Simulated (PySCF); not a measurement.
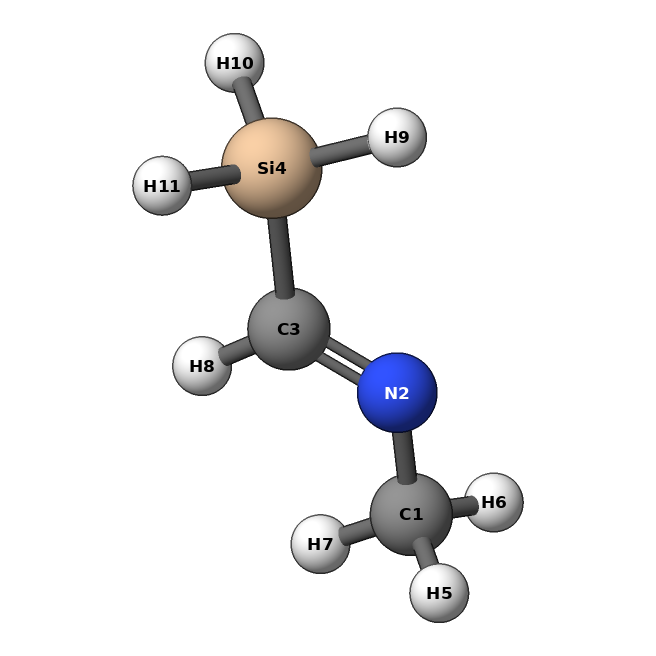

The questions are on isotropic NMR shieldings of the C atoms. The geometry was computed by an optimisation with GFN2-xTB. No frequency run is at hand to confirm it as a minimum. Level of theory: GIAO PBE0/pcSseg-1 NMR shielding, non-relativistic, gas phase (PySCF 2.14.0).

List the isotropic NMR shieldings of the C atoms.

```tsv
atom	σ (ppm)
C1	128.7
C3	12.4
```

The geometry is semi-empirical. Around Si such bond lengths and angles can be off by a tenth of an ångström or more and by several degrees, and values that hang on the shape move with them.

The PBE0/pcSseg-1 NMR shielding run behind this (11 atoms in its input) took 7.4 s on one thread (processor not recorded).
